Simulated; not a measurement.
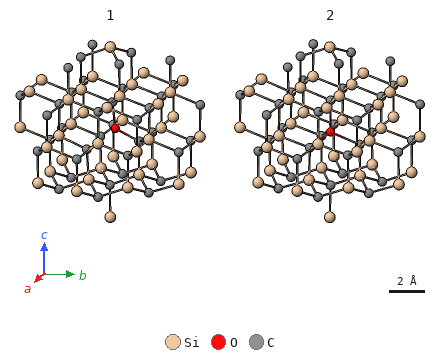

Two geometries of a defect cell of composition Si$_{47}$OC$_{48}$, drawn at one scale. One is the start of a relaxation, the other its converged end. A ball-and-stick model of the atoms within 5.8 Å of the atom that moves most (axes of the cell of the calculation (origin shifted)), seen slightly off an axis.

Level of theory: DFT, PBEsol, PAW, plane waves. Set-up: plane-wave cutoff 420 eV; k-point mesh 1 × 1 × 1; mesh shifted by (0.25, 0.25, 0.25); no spin polarisation; atoms relaxed in a fixed cell; force threshold 0.03 eV/Å; at most 80 steps.

Question: Which one is relaxed?

Answer: Structure 1 is the relaxed one. After 11 geometry steps the energy has fallen by 2.140 eV per cell of the calculation. The largest force component goes from 2.5 to 0.015 eV/Å. The largest move is that of the O atom, 0.37 Å roughly along [0 1 1]. By element the largest moves are O 0.37 Å, C 0.23 Å, Si 0.12 Å. The cell doesn't change. Near-neighbour distances that change, for instance: C–O 1.864 → 2.337 Å, C–O 1.892 → 2.341 Å, C–O 1.882 → 1.560 Å, C–O 1.853 → 1.557 Å. Among the angles between lasting bonds that change: C–Si–C 113.0° → 102.7°, C–Si–C 110.7° → 102.6°, Si–C–Si 106.5° → 113.6°.

A run of the PBEsol relaxation behind this (96 atoms in its input) needed 7.7 s of wall time on one NVIDIA GB200 GPU, with 8 threads of Arm Neoverse V2. The command was `dft run in.yaml --threads 8 --pin off --max-ram 118750MiB --runs-dir r --events-out ev --progress --plain --backend cuda --devices 0, --max-vram 170GiB`. The host was shared, and the program was a development build.
